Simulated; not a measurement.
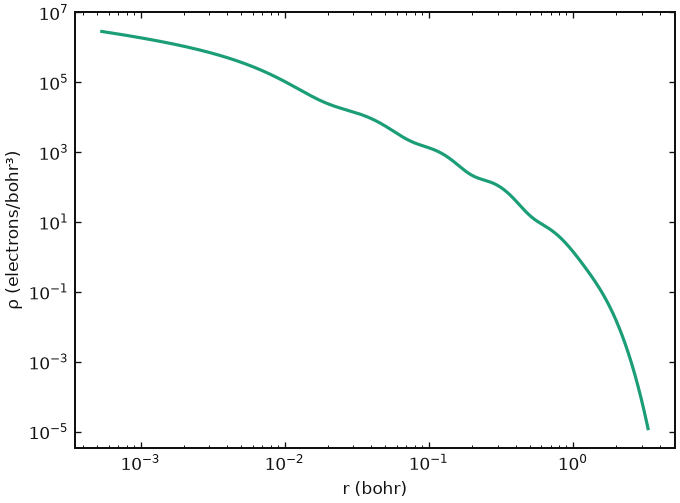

The neptunium ion Np¹²⁺; electrons: [Xe] 4f14 5d10 6s2 6p1 (high spin). Level of theory: scalar-relativistic Kohn-Sham, BLYP, spin-polarised, spherical densities, point nucleus. Computed with the in-house radial solver.

The plot shows the electron density ρ(r) on a logarithmic scale.

Describe it and give its main numbers.

Answer. The density falls from 2.9×10⁶ electrons/bohr³ at the inner end (r = 0.00054 bohr) to 0.001 at r = 2.53 bohr, a common measure of the size of an atom or ion. The steps in the slope mark the shells; the radial density has its minima at 0.017, 0.074 and 0.21 bohr.

Timing: the run behind this took 0.45 s on one thread (processor not recorded).
